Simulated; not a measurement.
## What other settings do to the phonons of BeInCl3 (model cell, started as cubic perovskite with Be in the octahedra)

Wanted: the effect of changed and faulty phonon settings on BeInCl3 (model cell, started as cubic perovskite with Be in the octahedra).

Program: an electronic-structure code. Level of theory: DFT PBEsol, scalar-relativistic, plane waves, PAW; PAW set soft_1. Results are calculated unless marked as measured.

The structure was built from a prototype and need not be the compound's stable phase.

### 1. Set-up

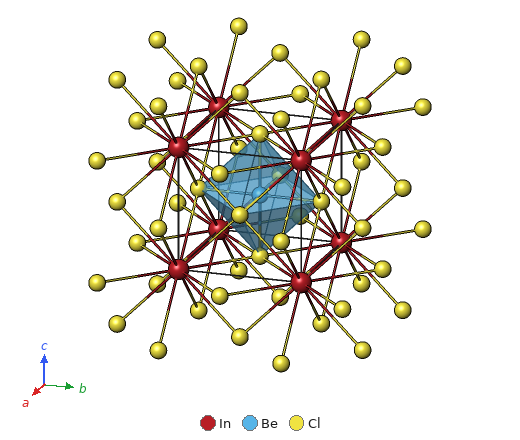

The cell as given, from a free direction (indium red, beryllium blue, chlorine yellow). Some periodic images of atoms are drawn too.

As a file:

```cif
data_structure
_symmetry_space_group_name_H-M 'Pm-3m'
_symmetry_Int_Tables_number 221
_cell_length_a 4.5856
_cell_length_b 4.5856
_cell_length_c 4.5856
_cell_angle_alpha 90.000
_cell_angle_beta 90.000
_cell_angle_gamma 90.000
_cell_volume 96.42
loop_
_atom_site_label
_atom_site_type_symbol
_atom_site_symmetry_multiplicity
_atom_site_Wyckoff_symbol
_atom_site_fract_x
_atom_site_fract_y
_atom_site_fract_z
_atom_site_occupancy
In1 In 1 a 0.00000 0.00000 0.00000 1
Be1 Be 1 b 0.50000 0.50000 0.50000 1
Cl1 Cl 3 c 0.50000 0.50000 0.00000 1
```

### 2. Linear response at the zone centre

The cell comes from relaxations at this level that are not shown. The zone centre comes first: it holds the modes that light can see, as far as symmetry allows. The response to a homogeneous field gives the Born charges and the dielectric tensor.

The input, input.yaml:

```yaml
crystal:
  lattice:
    - [4.5855703072, 0.0, 0.0]
    - [0.0, 4.5855703072, 0.0]
    - [0.0, 0.0, 4.5855703072]
  atoms:
    - { symbol: In, position: [0.0, 0.0, 0.0] }
    - { symbol: Be, position: [0.5, 0.5, 0.5] }
    - { symbol: Cl, position: [0.5, 0.5, 0.0] }
    - { symbol: Cl, position: [0.5, 0.0, 0.5] }
    - { symbol: Cl, position: [0.0, 0.5, 0.5] }
kpoints:
  mp_grid: { grid: [8, 8, 8] }
hamiltonian:
  xc: pbesol
  pseudopotentials: { kind: paw, paw: { folder: soft_1 }, xc_functional: pbe }
scf:
  occupations: { method: fixed }
output:
  eigenvalues: true
phonons:
  method: dfpt
  dielectric: true
  rigid_motions: translations
```

The run is started by

```console
dft run input.yaml --threads 4 --pin off --max-ram 16384MiB --backend cpu --events-out ev --progress --plain --runs-dir out
```

Numbers of over 12 decimals in the logs are rounded to 6 here.

Output:

```text
Engine: dft, aarch64-unknown-linux-gnu
Pseudopotentials: kind: paw
Pseudopotential: In, paw, valence charge 13, recommended cutoff 420 eV (normal), soft_1/In.paw
Pseudopotential: Be, paw, valence charge 2, recommended cutoff 420 eV (normal), soft_1/Be.paw
Pseudopotential: Cl, paw, valence charge 7, recommended cutoff 420 eV (normal), soft_1/Cl.paw
Functional definition: PBEsol
  exchange = pbesol_x
  correlation = pbesol_c
Crystal: 5 atoms, lattice volume = 96.423 Å³
Basis set: ecut = 420 eV, 1863 PW (Γ), exchange–correlation on 64×64×64 points (8 copies of the dense FFT grid, shifted against one another)
Bands: 23, of which v1, the nominal top of the filled ones, is band 18 counted from 1 (17 counted from 0)
Symmetry: 48 space group operations
k-points: 170 of 512 (irreducible under 2 space group operations, time reversal used)
Non-local potential: In, projectors of the file, l = 0: 2, l = 1: 2, l = 2: 2, l = 3: 1
Non-local potential: Be, projectors of the file, l = 0: 2, l = 1: 2, l = 2: 1
Non-local potential: Cl, projectors of the file, l = 0: 2, l = 1: 2, l = 2: 1
PAW form: soft (Blöchl's): semilocal exchange-correlation on the pseudo side does not see the compensation charge
PAW frozen core: In, regenerated for the run's functional, and the local potential with it (the file was generated under x = pbe(κ = 0.804, μ = 0.219515), c = pbe(β = 0.066725))
PAW frozen core: Be, regenerated for the run's functional, and the local potential with it (the file was generated under x = pbe(κ = 0.804, μ = 0.219515), c = pbe(β = 0.066725))
PAW frozen core: Cl, regenerated for the run's functional, and the local potential with it (the file was generated under x = pbe(κ = 0.804, μ = 0.219515), c = pbe(β = 0.066725))
PAW one-centre angular grid: In, 590 points (default); XC on 64 Gauss nodes
PAW one-centre angular grid: Be, 110 points (default); XC on 64 Gauss nodes
PAW one-centre angular grid: Cl, 110 points (default); XC on 64 Gauss nodes
Initial density: superposition of atomic densities (chi_scale 0.1, normalization cell, long waves kept (reshape's long-wave potential 0.03 eV rms))
Initial wavefunctions: pseudopotential atomic-orbital guess
Functional: x = pbesol(κ = 0.804, μ = 0.123457), c = pbesol(β = 0.046)
SCF iter   1: F=—  HF=-8804.334377 eV  |F-HF|=—  |Δ(HF+E_count)|=         —  Δρ=4.13e-2  dr2=3.24e0  ethr=3.10e-3  ⟨swp⟩=4.6  Hψ=16366  notcnv=0  defer=379
preconditioner: auto → Resta (q_TF=auto, 2.315 Å⁻¹)  ε∞=3.9  [insulator: Δε(μ)=2.403 eV  Ē_g=13.379 eV  n_scr=18 (ndim 8)  ℏωp=22.7 eV  f_vac=0.000  ε∞_Penn≈3.9]
SCF iter   2: F=—  HF=-8803.149922 eV  |F-HF|=—  |Δ(HF+E_count)|=    1.18e0  Δρ=1.56e-2  dr2=6.53e-1  ethr=3.10e-3  ⟨swp⟩=3.0  Hψ=9204  notcnv=0  defer=416
SCF iter   3: F=—  HF=-8802.867635 eV  |F-HF|=—  |Δ(HF+E_count)|=   2.82e-1  Δρ=4.57e-3  dr2=5.08e-2  ethr=1.81e-3  ⟨swp⟩=3.1  Hψ=7944  notcnv=0  defer=462
SCF iter   4: F=—  HF=-8802.843383 eV  |F-HF|=—  |Δ(HF+E_count)|=   2.43e-2  Δρ=6.68e-4  dr2=4.39e-4  ethr=1.41e-4  ⟨swp⟩=3.3  Hψ=7495  notcnv=0  defer=503
SCF iter   5: F=—  HF=-8802.843535 eV  |F-HF|=—  |Δ(HF+E_count)|=   1.52e-4  Δρ=1.39e-4  dr2=1.61e-5  ethr=1.22e-6  ⟨swp⟩=2.0  Hψ=6960  notcnv=0  defer=504
SCF iter   6: F=—  HF=-8802.843539 eV  |F-HF|=—  |Δ(HF+E_count)|=   3.88e-6  Δρ=3.12e-5  dr2=9.44e-7  ethr=4.48e-8  ⟨swp⟩=2.1  Hψ=6266  notcnv=0  defer=467
SCF iter   7: F=—  HF=-8802.843536 eV  |F-HF|=—  |Δ(HF+E_count)|=   2.28e-6  Δρ=6.31e-6  dr2=3.59e-8  ethr=2.62e-9  ⟨swp⟩=2.0  Hψ=6765  notcnv=0  defer=401
SCF iter   8: F=—  HF=-8802.843536 eV  |F-HF|=—  |Δ(HF+E_count)|=   2.38e-8  Δρ=1.14e-6  dr2=1.53e-9  ethr=9.98e-11  ⟨swp⟩=2.1  Hψ=5886  notcnv=0  defer=401
SCF iter   9: F=-8802.843536 eV  HF=-8802.843536 eV  |F-HF|=6.00e-11  |Δ(HF+E_count)|=   1.68e-9  Δρ=2.35e-7  dr2=6.04e-11  ethr=1.00e-12  ⟨swp⟩=14.3  Hψ=30637  notcnv=0
SCF 1 converged in 9 iterations: F = -8802.843536 eV  dr2 = 6.04e-11
  greatest PAW one-centre occupation: 0.984 electrons in one spin orbital (limit 2), on the In atom at site 0 (counted from 0), in its partial waves of l = 2
DFPT response loops at Γ: preconditioner auto → Resta (q_TF=auto, 2.315 Å⁻¹)  ε∞=6.0 (no band partly filled); β = 1.00, the filter's whole step (`scf.mixing.beta` (0.50) is not read by the response loops at its default; to damp them type it under 1.00, their step now; it binds the ground state too); Broyden in place of MSR1
── the response to a field inside a basis, on 8×8×8 k-points: an SCF that follows is theirs, and a resumed run solves both again ──
Bands: 19, of which v1, the nominal top of the filled ones, is band 18 counted from 1 (17 counted from 0)
k-points: 20 of 512
Initial density: handed on by an earlier stage of this run
Initial wavefunctions: pseudopotential atomic-orbital guess (no wavefunctions were taken with the density)
Eigensolver: Dense (20 Hₖ)
SCF iter   1: F=—  HF=-8802.833990 eV  |F-HF|=—  |Δ(HF+E_count)|=         —  Δρ=1.18e-4  dr2=2.37e-6  ethr=1.00e-1
preconditioner: auto → Resta (q_TF=auto, 2.315 Å⁻¹)  ε∞=5.1  [insulator: Δε(μ)=2.023 eV  Ē_g=11.267 eV  n_scr=18 (ndim 8)  ℏωp=22.7 eV  f_vac=0.000  ε∞_Penn≈5.1]
SCF iter   2: F=—  HF=-8802.833992 eV  |F-HF|=—  |Δ(HF+E_count)|=   2.20e-6  Δρ=6.17e-5  dr2=6.86e-7  ethr=6.58e-9
SCF iter   3: F=-8802.833993 eV  HF=-8802.833993 eV  |F-HF|=1.64e-8  |Δ(HF+E_count)|=   1.05e-6  Δρ=8.35e-6  dr2=1.78e-8  ethr=1.90e-9
SCF 1 converged in 3 iterations: F = -8802.833993 eV  dr2 = 1.78e-8
DFPT response loops at Γ: preconditioner auto → none (the input reference at scf.mixing.eps_inf says where Resta's filter doesn't serve); β = 0.50; Broyden in place of MSR1
SCF converged after 9 iterations
Free energy (F): -8802.843536 eV
Harris-Foulkes:  -8802.843536 eV  (|F-HF|=6.00e-11)
Internal energy: -8802.843536 eV  (E = F + TS)
E sigma→0 (E₀):  -8802.843536 eV
Fermi energy:    6.109760 eV
--- Per-component energies (eV) ---
  E_band       = -63.806075
  E_kinetic    = 690.633995
  E_local      = -1663.437676  (includes V_loc(G=0)·N_el)
  E_nonlocal   = 426.546001
  E_hartree    = 609.723456
  E_xc         = -482.526351
  E_vxc        = -459.950006  (∫ρ·V_xc dr)
  E_paw        = -6112.304245  (= ΣΔE_a)
  E_vpaw       = -277.045721  (= ΣTr[D̂ρ^β])
  E_aug_tail   = 0.000440  (compensation charges beyond the density's cutoff)
  E_ewald      = -2271.959888
  E_core_change = 0.480731  (= ΣΔE_core)
  E_smearing   = -0.000000  (= −TS)
  E_closure    = 0.000000  (closes the sum)
  Σ components = -8802.843536   (vs F -8802.843536, Δ=0.00e0)
--- Band table (eV; the first three rows and the last of 170) ---
  k-point 0: bands = [... 14 lower, 3.8311, 4.0832, 4.0832, 4.0832, 7.7988, 12.6135, 12.6135, 12.6259, ... 1 higher]
  k-point 1: bands = [... 14 lower, 3.7797, 4.0457, 4.0457, 4.3765, 8.0911, 11.5942, 12.1507, 12.1507, ... 1 higher]
  k-point 2: bands = [... 14 lower, 3.6606, 4.0575, 4.0575, 4.9801, 8.8317, 10.4507, 11.6444, 11.6444, ... 1 higher]
  k-point 169: bands = [... 14 lower, 3.9738, 4.9701, 4.9701, 4.9701, 10.1346, 10.1346, 10.1346, 12.3886, ... 1 higher]
--- Phonons (Γ-DFPT): 4 representative perturbations + reference, on 170 of 512 k-points (Σ response iterations 12) ---
  k mesh reduced under 2 symmetry operations, with k and −k counted as one. Each operation leaves every solved perturbation unchanged. A smaller set is not considered because the run solves the response to a homogeneous field
  ASR residual: 1.590e-4 → 0.000e0 eV/Å²; symmetrization residual: 2.283e-6 eV/Å²
  ASR residual per site (eV/Å²): 5.07e-6 1.59e-4 1.45e-5 1.45e-5 1.45e-5
  Γ frequencies (cm⁻¹): -289.11 -289.11 -289.11 0.00 0.00 0.00 62.47 62.47 62.47 146.48 146.48 146.48 221.18 221.18 221.18
  ε∞ (high-frequency dielectric tensor):
        5.728969    -0.000000     0.000000
       -0.000000     5.728969     0.000000
        0.000000     0.000000     5.728969
  softest optical mode at Γ: -289.11 cm⁻¹; the repairs (sum rule, projections) moved no ω² at Γ by more than (2.41 cm⁻¹)²
  Born effective charges Z* (e; rows j = field, columns β = displacement):
    site 0:
         2.40619    0.00000   -0.00000
         0.00000    2.40619    0.00000
         0.00000   -0.00000    2.40619
    site 1:
         2.81818   -0.00000    0.00000
        -0.00000    2.81818    0.00000
        -0.00000   -0.00000    2.81818
    site 2:
        -1.38446    0.00000    0.00000
        -0.00000   -1.38446    0.00000
         0.00000    0.00000   -2.45545
    site 3:
        -1.38446    0.00000   -0.00000
         0.00000   -2.45545    0.00000
         0.00000   -0.00000   -1.38446
    site 4:
        -2.45545   -0.00000   -0.00000
        -0.00000   -1.38446    0.00000
         0.00000   -0.00000   -1.38446
  Z* charge neutrality: 2.763e-3 e pre-enforcement
  solved inside a basis spanned on kpoints, on 8×8×8 k-points, its susceptibility summed on 12×12×12: ε∞ is read to err by 1.6e-2, Z* by 1.5e-2 e (field_mesh: kpoints solves on kpoints); Z* is corrected for what the basis lacks
  optical modes at Γ without the LO–TO term, one row a degenerate level:
      ω (cm⁻¹)  modes    IR ((D/Å)²/amu)
       -289.11      3            77.7745
         62.47      3             5.6926
        146.48      3             0.0000
        221.18      3             0.2734
  optical modes at Γ + LO–TO along q̂ = [1.0000, 0.0000, 0.0000]:
      ω (cm⁻¹)  modes    IR ((D/Å)²/amu)
       -289.11      2            51.8497
       -116.03      1             5.7889
         62.47      2             3.7951
        146.48      3             0.0000
        195.88      1            16.1292
        221.18      2             0.1823
        228.28      1             5.9955
  optical modes at Γ + LO–TO along q̂ = [0.0000, 1.0000, 0.0000]:
      ω (cm⁻¹)  modes    IR ((D/Å)²/amu)
       -289.11      2            51.8497
       -116.03      1             5.7889
         62.47      2             3.7951
        146.48      3             0.0000
        195.88      1            16.1292
        221.18      2             0.1823
        228.28      1             5.9955
  optical modes at Γ + LO–TO along q̂ = [0.0000, 0.0000, 1.0000]:
      ω (cm⁻¹)  modes    IR ((D/Å)²/amu)
       -289.11      2            51.8497
       -116.03      1             5.7889
         62.47      2             3.7951
        146.48      3             0.0000
        195.88      1            16.1292
        221.18      2             0.1823
        228.28      1             5.9955
```

The job ended after 64 s (4 threads of Arm Neoverse V1, shared host; peak memory 1.7 GiB; 4.1 min of CPU time).

This step gave:

| Quantity | Value |
| --- | --- |
| gap on the k-mesh | 1.689 eV |
| volume per atom | 19.28 Å³ |
| sum-rule residual before enforcement | 1.59e-4 eV/Å² |
| miss of the charge sum rule | 0.002763 e |
| estimated error of the dielectric tensor | 0.01576 |
| estimated error of the Born charges | 0.01497 e |
| point group | m-3m |
| highest optical mode at the zone centre (no LO-TO term) | 221.2 cm⁻¹ |
| lowest optical zone-centre mode | -289.1 cm⁻¹ |
| mean high-frequency dielectric constant | 5.729 |
| largest Born charge (third of the trace) | 2.818 e |
| top of the zone-centre spectrum with the field | 228.3 cm⁻¹ |

Without the LO-TO term. Patterns of degenerate modes are one choice out of their space. The modes at Γ (shares of kinetic energy by element, %) (negative means imaginary):

```
mode  frequency (cm⁻¹)  symmetry  In %  Be %  Cl %
   1            -289.1       T1u     0    88    12
   2            -289.1       T1u     0    88    12
   3            -289.1       T1u     0    88    12
   4               0.0  acoustic    50     4    46
   5               0.0  acoustic    50     4    46
   6               0.0  acoustic    50     4    46
   7              62.5       T1u    50     5    45
   8              62.5       T1u    50     5    45
   9              62.5       T1u    50     5    45
  10             146.5       T2u     0     0   100
  11             146.5       T2u     0     0   100
  12             146.5       T2u     0     0   100
  13             221.2       T1u     0     3    97
  14             221.2       T1u     0     3    97
  15             221.2       T1u     0     3    97
```

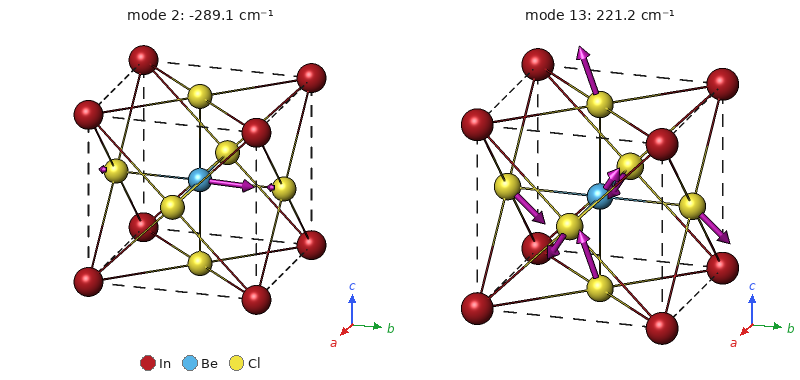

Displacement patterns of modes 2 and 13 at Γ; arrows are exaggerated. Some periodic images of atoms are drawn too.

Before it was imposed, the acoustic sum rule was missed by 1.6e-4 eV/Å² and the charge sum rule by 0.0028 e. Small misses are needed for a sound result but don't prove that mesh and cutoff are converged. The lowest optical mode is imaginary, 289.1i cm⁻¹, so the energy falls along it.

### 3. Response at finite wavevector

Stability and thermal properties need the whole zone. Linear response on a 4×4×4 q mesh gives force constants as far as a supercell of that size would, and the tensors from the zone-centre run are typed in so that the long-range dipole term is interpolated apart.

input.yaml, the sections that differ from step 2:

```yaml
phonons:
  method: dfpt
  qmesh: [4, 4, 4]
  temperatures: { t_max: 1000, t_step: 50 }
  qpath:
    path:
      - [[0.0, 0.0, 0.0], [0.0, 0.5, 0.0], [0.5, 0.5, 0.0], [0.0, 0.0, 0.0], [0.5, 0.5, 0.5], [0.0, 0.5, 0.0]]
      - [[0.5, 0.5, 0.5], [0.5, 0.5, 0.0]]
    npoints: 10
  non_analytic_term:
    high_frequency_dielectric_tensor: [[5.729, 0.0, 0.0], [0.0, 5.729, 0.0], [0.0, 0.0, 5.729]]
    born_effective_charges:
      - { species: In, tensor: [[2.4062, 0.0, 0.0], [0.0, 2.4062, 0.0], [0.0, 0.0, 2.4062]] }
      - { species: Be, tensor: [[2.8182, 0.0, 0.0], [0.0, 2.8182, 0.0], [0.0, 0.0, 2.8182]] }
      - { species: Cl, tensor: [[-1.3845, 0.0, 0.0], [0.0, -1.3845, 0.0], [0.0, 0.0, -2.4555]] }
      - { species: Cl, tensor: [[-1.3845, 0.0, 0.0], [0.0, -2.4555, 0.0], [0.0, 0.0, -1.3845]] }
      - { species: Cl, tensor: [[-2.4555, 0.0, 0.0], [0.0, -1.3845, 0.0], [0.0, 0.0, -1.3845]] }
    source: "zone-centre run at this cell"
# crystal, kpoints, hamiltonian, scf, output: as in step 2
```

Output:

```text
[...]
Crystal: 5 atoms, lattice volume = 96.423 Å³
Basis set: ecut = 420 eV, 1863 PW (Γ), exchange–correlation on 64×64×64 points (8 copies of the dense FFT grid, shifted against one another)
Bands: 23, of which v1, the nominal top of the filled ones, is band 18 counted from 1 (17 counted from 0)
Symmetry: 48 space group operations
k-points: 35 of 512
[...]
SCF iter   1: F=—  HF=-8804.334374 eV  |F-HF|=—  |Δ(HF+E_count)|=         —  Δρ=4.13e-2  dr2=3.24e0  ethr=3.10e-3  ⟨swp⟩=4.7  Hψ=3354  notcnv=0  defer=77
[...]
SCF iter  10: F=-8802.843536 eV  HF=-8802.843536 eV  |F-HF|=1.82e-12  |Δ(HF+E_count)|=  6.73e-11  Δρ=3.01e-8  dr2=6.53e-13  ethr=1.00e-12  ⟨swp⟩=13.1  Hψ=5666  notcnv=0
SCF 1 converged in 10 iterations: F = -8802.843536 eV  dr2 = 6.53e-13
[...]
NSCF: frozen V_eff on 35 k-points
[...]
DFPT response loops at q = (0, 0, 0) (fractional): preconditioner auto → Resta (q_TF=auto, 2.315 Å⁻¹)  ε∞=6.0 (no band partly filled); β = 1.00, the filter's whole step (`scf.mixing.beta` (0.50) is not read by the response loops at its default; to damp them type it under 1.00, their step now; it binds the ground state too); Broyden in place of MSR1
[...]
SCF converged after 10 iterations
Free energy (F): -8802.843536 eV
[...]
Internal energy: -8802.843536 eV  (E = F + TS)
E sigma→0 (E₀):  -8802.843536 eV
Fermi energy:    6.109761 eV
[...]
--- Band table (eV; the first three rows and the last of 35) ---
  k-point 0: bands = [... 14 lower, 3.8311, 4.0832, 4.0832, 4.0832, 7.7988, 12.6135, 12.6135, 12.6259, ... 1 higher]
  k-point 1: bands = [... 14 lower, 3.7797, 4.0457, 4.0457, 4.3765, 8.0911, 11.5942, 12.1507, 12.1507, ... 1 higher]
  k-point 2: bands = [... 14 lower, 3.6606, 4.0575, 4.0575, 4.9801, 8.8317, 10.4507, 11.6444, 11.6444, ... 1 higher]
  k-point 34: bands = [... 14 lower, 3.9738, 4.9701, 4.9701, 4.9701, 10.1346, 10.1346, 10.1346, 12.3886, ... 1 higher]
--- Phonons (Γ-DFPT): 4 representative perturbations + reference (Σ response iterations 12) ---
  ASR residual: 9.110e-5 → 0.000e0 eV/Å²; symmetrization residual: 1.691e-6 eV/Å²
  ASR residual per site (eV/Å²): 1.71e-5 9.11e-5 5.28e-6 5.28e-6 5.28e-6
[...]
--- Phonons (arbitrary-q DFPT): 10 irreducible q on the 4×4×4 mesh ---
  q = [0.0000, 0.0000, 0.0000] (star 1, of the zone-centre solve; hermiticity 1.28e-6, symmetrization 2.39e-12): -289.11 -289.11 -289.11 -0.00 -0.00 0.00 62.47 62.47 62.47 146.48 146.48 146.48 221.18 221.18 221.18
  q = [0.0000, 0.0000, 0.2500] (star 6, 9 solved perturbations in 1560 linear systems a pass and spin channel, the states on 200 of 512 k-point pairs; hermiticity 6.74e-7, symmetrization 1.94e-12): -286.03 -286.03 39.81 39.81 48.13 87.01 87.01 115.10 147.68 147.70 147.70 216.46 220.93 220.93 260.45
[...]
q = [0.0000, 0.2500, -0.5000] (star 12, 15 solved perturbations on 200 of 512 k-point pairs; hermiticity 1.03e-6, symmetrization 3.42e-8): -279.94 -154.90 43.70 45.80 59.49 99.20 134.83 140.77 146.99 149.95 187.34 219.12 222.55 258.15 316.29
[...]
sum rule: each row above includes the acoustic sum rule's correction from the zone centre's row sums; it moved no ω² by more than (1.66 cm⁻¹)²
  mesh force constants: q→R imaginary residual 1.78e-18; ASR residual 9.110e-5 → 0.000e0 eV/Å²; symmetrization residual 1.776e-15 eV/Å²
  interpolated dispersion: 63 rows × 15 modes
  density of states and harmonic sums: on the 16×16×16 q-mesh, interpolated from the force constants of a 4×4×4 supercell (with the dipole–dipole term of supplied tensors)
  largest difference from the sums on the solved wave vectors: F 4.20e-3 eV, S 5.95e-6 and C_V 2.37e-6 eV/K
  zero-point energy: 0.123085 eV/cell   skipped modes (ω ≤ 0): 352, of them read as no rigid motion or as one in doubt: 349 (2.082e0 modes/cell left out, lowest -289.11 cm⁻¹)   left out of the sums: 1.39e-1 of the cell's modes: C_V's classical limit lies that fraction below 3 k_B per atom; for a crystal, a wire or a layer, F and S can be off by more, and a phonons.interpolated_qmesh denser along its periods is the remedy for the sampling
```

It took 11 min on 4 threads; peak memory 2.6 GiB; 45 min of CPU time.

Numbers from this step:

* sum-rule residual before enforcement: 9.11e-5 eV/Å²
* lowest frequency on the path: -289.1 cm⁻¹
* highest frequency on the path or at a solved wavevector: 360.8 cm⁻¹
* lowest mode on the q mesh (acoustic modes at Γ apart): -289.1 cm⁻¹

Frequencies (cm⁻¹) solved at each irreducible wavevector; negative means imaginary. Frequencies by wavevector, by row:

```
q in reciprocal lattice units  star  mode 1  mode 2  mode 3  mode 4  mode 13  mode 14  mode 15
                        0 0 0     1  -289.1  -289.1  -289.1       0    221.2    221.2    221.2
                     0 0 0.25     6    -286    -286    39.8    39.8    220.9    220.9    260.4
                     0 0 -0.5     3    -283    -283    44.9    44.9    221.1    221.1    315.2
                  0 0.25 0.25    12    -283  -179.7    35.5    37.6    219.9    244.7    267.9
                  0 0.25 -0.5    12  -279.9  -154.9    43.7    45.8    222.6    258.1    316.3
                  0 -0.5 -0.5     3  -276.9     -99    45.3    45.3    272.4      319      319
               0.25 0.25 0.25     8  -176.6  -176.6    31.8    44.7    220.4    258.3    289.6
               0.25 0.25 -0.5    12  -173.6    -139    45.3    47.5      244    285.3    328.2
               0.25 -0.5 -0.5     6  -155.9  -104.1    48.1    48.1    296.6    339.8    339.8
               -0.5 -0.5 -0.5     1  -109.2  -109.2    49.7    49.7    360.8    360.8    360.8
```

Symmetry leaves 10 wavevectors to solve. The lowest mode among them, the acoustic zeros apart, lies at Γ and is imaginary, 289.1i cm⁻¹, so the energy falls along it.

[end of part 1 of 2]

[Logs are printed without paths, hosts, clocks, repeated set-up lines and the standing remarks that a program may print on its own settings, such as how far it seeks lower states.]

[Hosts, paths, dates, database ids (printed as entryN), source tags and the programs' standing remarks are cut or masked in the printed files.]
